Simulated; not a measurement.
**CH₇NOSi: density, localisation and related maps**

```xyz
11

Si   -0.5050    0.7404    0.0883
N     1.3557    0.3787   -0.4795
O    -0.3071    1.8122    1.1680
H     1.7509    1.2978   -0.6610
H    -1.0086    1.0825   -1.2847
C    -1.0583   -1.0037    0.4692
H     1.5018   -0.2174   -1.2892
H     1.8542   -0.0068    0.3179
H    -2.1240   -0.9924    0.7137
H    -0.5332   -1.4102    1.3377
H    -0.9264   -1.6812   -0.3805
```

The product side of a reaction path; geometry: PBE0-D4/def2-TZVP.

These are results of RKS PBE0-D4/def2-TZVPP, not measurements.

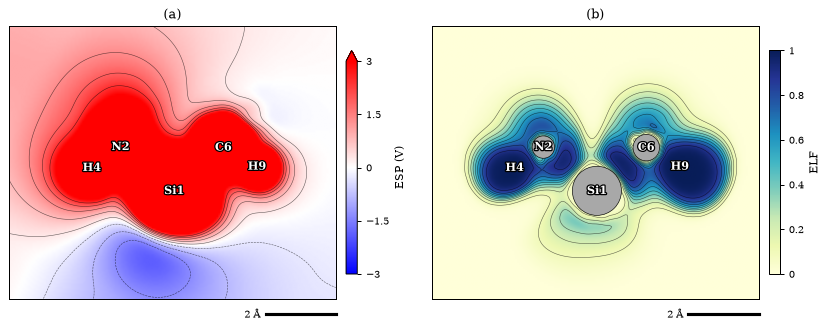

Figure 1. (a) electrostatic potential; (b) ELF on the plane of atoms Si1, C6 and H9. Grey discs cover the atomic cores in the ELF map.

Q: Describe what can be read from this map.

A:
- The section cuts through Si, N, H and C sites.
- C–Si (1.87 Å): the ELF peaks at about 0.95 between the atoms; a shared electron pair.
- Si–N (1.98 Å): the ELF peaks at about 0.95 between the atoms (a shared but strongly polarised pair).
- N–H (1.02 Å): the ELF climbs to about 1 towards the hydrogen, as it does in any bond to H; a covalent bond by its length.
- C–H (1.09 Å): the ELF climbs to about 1 towards the hydrogen (an ordinary covalent bond to hydrogen).
- In this plane, outside the dense part of the molecule, the potential is most negative (−1.9 V) near O3, which lies off the plane.

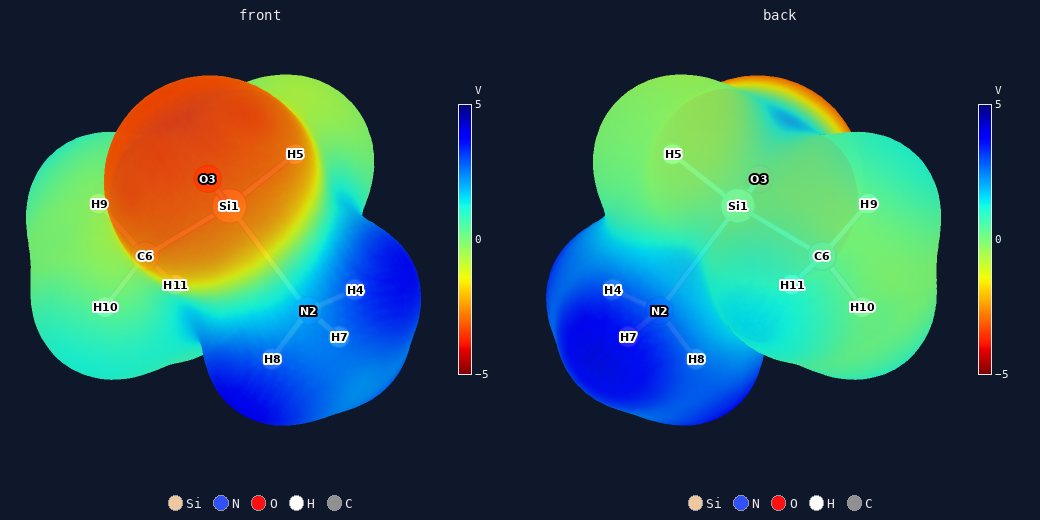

Figure 2. The electrostatic potential painted on the density surface at 0.004 e/bohr³, seen from the front and from behind; the colour scale runs from red (negative) to blue (positive).

Q: Describe the electrostatic potential map.

A: The most negative region (about −3.5 V, or −81 kcal/mol for a unit charge) lies over O3, the most positive (about +4.0 V, or +92 kcal/mol for a unit charge) over H7. O3 is a likely acceptor of a hydrogen bond.

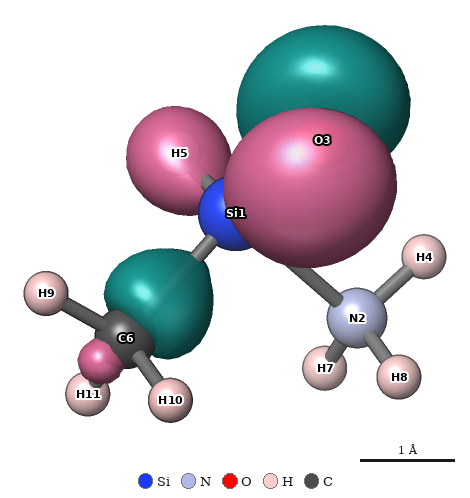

Figure 3. The HOMO at ±0.15 Å⁻³ᐟ² (teal and pink are the two phases), seen at a tilt.

Q: Where does this orbital lie, and at what energy?

A: Its weight (Hirshfeld) is mainly on O3 (about 70 %), Si1 (about 15 %) and C6 (about 5 %); largely a lone pair of O3. Its energy is −6.42 eV.

Run time: the PBE0-D4/def2-TZVPP run behind this (11 atoms in its input) needed 2 s of wall time on 4 threads of Arm Neoverse V1. Launch command: `dft run in.yaml --threads 4 --pin off --events-out ev --progress --plain --max-ram 9574MiB`. The host was shared, and the program was a development build.
